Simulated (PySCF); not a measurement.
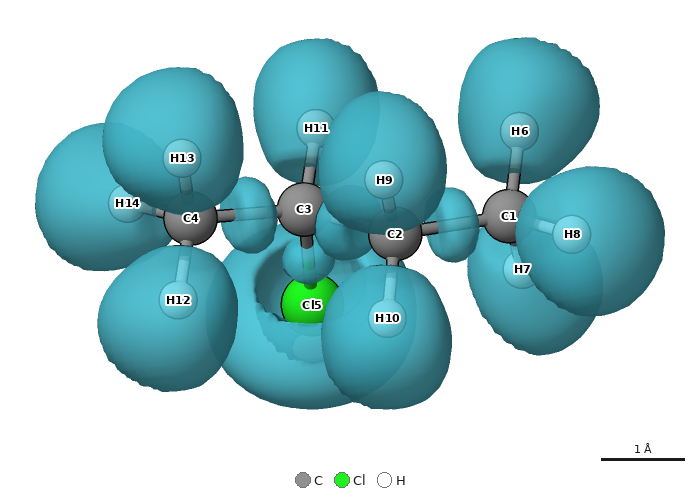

The picture shows: C4H9Cl (SMILES CC[C@H](C)Cl). Isosurface of the electron localisation function at 0.8 (cyan), seen from one side. Only the valence region is drawn (cores and ρ < 0.01 e/Å³ removed).

Geometry: GFN2-xTB.

Computed with PySCF 2.14.0, PBE0/pcSseg-1, SCF density, in a chloroform solvent model, non-relativistic.

Input

```
{"job": {"xc": "PBE0", "basis": "pcSseg-1", "solvent": "chloroform", "kind": "nmr", "pop": true}, "charge": 0, "multiplicity": 1}
C     -1.918074     0.248366    -0.149653
C     -0.563724     0.212508     0.547753
C      0.565469    -0.220721    -0.378538
C      1.892840    -0.362278     0.345372
Cl     0.760553     0.994397    -1.689083
H     -2.176916    -0.735947    -0.534248
H     -1.898758     0.948421    -0.980939
H     -2.691635     0.561329     0.547066
H     -0.600859    -0.495033     1.380110
H     -0.333028     1.199000     0.954758
H      0.302557    -1.152849    -0.886225
H      2.165144     0.575685     0.823941
H      1.814178    -1.134587     1.107972
H      2.681575    -0.638765    -0.349935
```

Run with:

```sh
OMP_NUM_THREADS=1 python ens_run.py task.json out
```

### Identify the bonds, lone pairs and shells in this picture.

At this value the surface marks out three regions between bonded C–C atoms (shared pairs), one region between bonded C–Cl atoms (shared pairs), nine regions around hydrogen nuclei and one ring or bowl of non-bonding electrons around Cl. Along the contacts the grid gives the following. C–C (1.52 Å): the ELF peaks at about 0.95 between the atoms, as expected for a covalent bond. C–Cl (1.80 Å): the ELF peaks at about 0.90 between the atoms, as expected for localised, covalent bonding.

Run time: the PBE0/pcSseg-1 NMR shielding run behind this (14 atoms in its input) took 27 s on one thread of Arm Neoverse N1, with a peak memory of 0.76 GiB. The host was shared with other jobs.
